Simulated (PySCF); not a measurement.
# C6H6N2S: spin–spin coupling calculation

C6H6N2S, SMILES C[C@@H](C#N)c1nccs1, computed with mPW1PW91/3-21G indirect spin-spin coupling, non-relativistic, gas phase (PySCF 2.14.0).

The geometry comes from this level: GFN2-xTB. It belongs to a series of runs on one base structure; here: mPW1PW91/3-21G; damp 0.1. Figures and captions count atoms from 1; the log counts them from 0 in places.

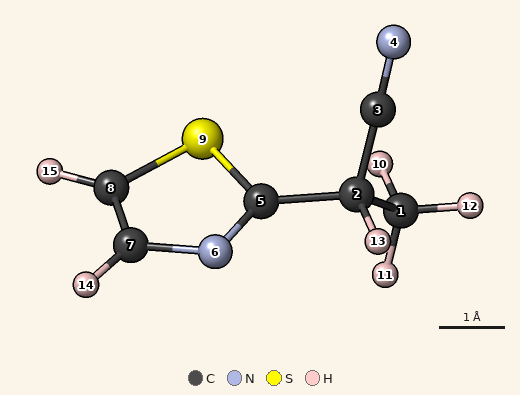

**Figure 1.** The input geometry (ball-and-stick view, seen at a tilt; atoms are numbered from 1 in the order of the input). Bond lengths as drawn: C–C 1.36 to 1.53 Å, C–H 1.07 to 1.10 Å, C–N 1.14 to 1.35 Å and C–S 1.72 to 1.75 Å.

### Results in brief

```csv
quantity,value
outcome,converged
total energy,−735.976050 hartree
HOMO,−7.52 eV
LUMO,−0.98 eV
dipole moment,3.64 D
hardware,"1 CPU thread, shared host"
wall time,26 s
peak memory,0.93 GiB
```

### Notes

Settings chosen away from the usual ones: mPW1PW91/3-21G; damp 0.1.

### The input
```
{"job": {"kind": "j", "xc": "mPW1PW91", "basis": "3-21G", "scf": {"damp": 0.1}}, "charge": 0, "multiplicity": 1}
C     -1.899124    -0.816673     0.546168
C     -1.161890     0.073736    -0.462538
C     -1.626225     1.441536    -0.350870
N     -1.977661     2.522890    -0.241694
C      0.317219     0.055976    -0.248287
N      1.170699    -0.259554    -1.153316
C      2.442676    -0.191661    -0.698940
C      2.572525     0.191464     0.597117
S      1.030000     0.487115     1.294338
H     -1.709954    -0.473789     1.561532
H     -1.552691    -1.843121     0.449983
H     -2.970394    -0.786337     0.361700
H     -1.350876    -0.270218    -1.486468
H      3.246783    -0.439897    -1.366837
H      3.464501     0.316522     1.176199
```

The first line tells a small driver script what to run in PySCF; the rest is the geometry in Å.

Launched with:
```bash
OMP_NUM_THREADS=1 python <driver script> task.json out
```

### The program's output
```
final grid: 133216 points
cycle   1  E = -735.9056015608  dE =  1.352e+00  |g| = 5.189e-01  |ddm| = 4.535e+00
cycle   2  E = -735.6800805369  dE =  2.255e-01  |g| = 1.146e+00  |ddm| = 1.743e+00
cycle   3  E = -735.9743436862  dE = -2.943e-01  |g| = 8.280e-02  |ddm| = 1.173e+00
cycle   4  E = -735.9753721338  dE = -1.028e-03  |g| = 5.469e-02  |ddm| = 1.400e-01
cycle   5  E = -735.9759579782  dE = -5.858e-04  |g| = 1.933e-02  |ddm| = 6.361e-02
cycle   6  E = -735.9760462896  dE = -8.831e-05  |g| = 3.559e-03  |ddm| = 2.654e-02
cycle   7  E = -735.9760493207  dE = -3.031e-06  |g| = 1.174e-03  |ddm| = 5.789e-03
cycle   8  E = -735.9760496830  dE = -3.623e-07  |g| = 4.552e-04  |ddm| = 2.269e-03
cycle   9  E = -735.9760497368  dE = -5.385e-08  |g| = 1.061e-04  |ddm| = 6.118e-04
cycle  10  E = -735.9760497390  dE = -2.170e-09  |g| = 6.128e-05  |ddm| = 2.270e-04
cycle  11  E = -735.9760497400  dE = -1.041e-09  |g| = 5.607e-06  |ddm| = 8.356e-05
cycle  12  E = -735.9760497400  dE = -1.000e-11  |g| = 2.083e-06  |ddm| = 9.066e-06
converged SCF energy = -735.9760497400

Indirect spin-spin couplings (Hz)
  i      j    bonds     total        FC       PSO       DSO        SD
  0 C    9 H    1    104.105   102.289     0.953     0.863         -
  0 C   10 H    1    103.032   101.267     0.958     0.807         -
  0 C   11 H    1    102.352   100.594     0.974     0.784         -
  0 C   12 H    2     -5.063    -5.167     0.181    -0.077         -
  0 C   14 H    5     -0.502    -0.307     0.068    -0.262         -
  1 C    9 H    2     -4.484    -4.613     0.085     0.045         -
  1 C   10 H    2     -3.238    -3.407     0.136     0.033         -
  1 C   11 H    2     -3.603    -3.739     0.138    -0.002         -
  1 C   12 H    1    118.895   116.936     0.698     1.262         -
  1 C   13 H    4     -0.616    -0.417     0.108    -0.307         -
  1 C   14 H    4      0.158     0.422     0.099    -0.363         -
  2 C    9 H    3      2.433     2.289    -0.065     0.209         -
  2 C   10 H    3      8.071     8.214     0.188    -0.330         -
  2 C   11 H    3      1.978     1.852    -0.060     0.186         -
  2 C   12 H    2     -9.197    -9.280    -0.042     0.125         -
  2 C   13 H    5      0.202     0.335     0.077    -0.210         -
  2 C   14 H    5     -0.776    -0.599     0.057    -0.234         -
  3 N    9 H    4      0.221     0.100     0.072     0.050         -
  3 N   11 H    4      0.211     0.075     0.077     0.059         -
  3 N   12 H    3     -1.720    -1.762    -0.129     0.171         -
  4 C    9 H    3      2.752     2.602    -0.111     0.261         -
  4 C   10 H    3      1.854     1.632    -0.062     0.284         -
  4 C   11 H    3      8.193     8.315     0.141    -0.262         -
  4 C   12 H    2     -5.626    -5.791    -0.081     0.246         -
  4 C   13 H    3     11.309    11.679     0.166    -0.536         -
  4 C   14 H    3      2.843     3.382    -0.065    -0.474         -
  5 N    9 H    4      0.281     0.157     0.026     0.098         -
  5 N   11 H    4     -0.242    -0.318    -0.033     0.110         -
  5 N   12 H    3     -1.627    -1.692     0.178    -0.113         -
  5 N   13 H    2     -6.144    -6.793     0.556     0.092         -
  5 N   14 H    3     -1.099    -1.460     0.142     0.218         -
  6 C   12 H    4     -0.649    -0.475     0.078    -0.253         -
  6 C   13 H    1    133.917   132.502     0.311     1.104         -
  6 C   14 H    2     -1.806    -0.536    -0.886    -0.384         -
  7 C    9 H    5     -0.270    -0.062     0.008    -0.216         -
  7 C   10 H    5     -0.213    -0.083     0.008    -0.137         -
  7 C   11 H    5     -0.176     0.050     0.076    -0.302         -
  7 C   13 H    2      6.339     7.454    -0.750    -0.365         -
  7 C   14 H    1    134.580   133.432     0.074     1.075         -
  8 S   12 H    3      1.145     1.264    -0.013    -0.105         -
  8 S   13 H    3      0.232     0.467    -0.088    -0.146         -
  8 S   14 H    2      5.260     6.230    -0.900    -0.070         -
  9 H   10 H    2    -14.198   -13.073     0.939    -2.063         -
  9 H   11 H    2    -14.536   -13.384     0.977    -2.129         -
  9 H   12 H    3      8.725    10.094     1.111    -2.481         -
  9 H   13 H    6     -0.712     0.015     0.359    -1.085         -
  9 H   14 H    6     -0.648     0.032     0.200    -0.879         -
 10 H   11 H    2    -14.652   -13.348     1.005    -2.310         -
 10 H   12 H    3      3.223     3.223     0.078    -0.077         -
 10 H   13 H    6     -0.461    -0.031     0.229    -0.660         -
 10 H   14 H    6     -0.568     0.026     0.230    -0.824         -
 11 H   12 H    3      2.712     2.780     0.095    -0.163         -
 11 H   13 H    6     -0.530     0.102     0.409    -1.042         -
 11 H   14 H    6     -0.784    -0.047     0.387    -1.124         -
 12 H   13 H    5     -0.516     0.025     0.320    -0.860         -
 12 H   14 H    5     -0.209     0.738     0.463    -1.410         -
 13 H   14 H    3      3.244     3.975     0.168    -0.899         -
```
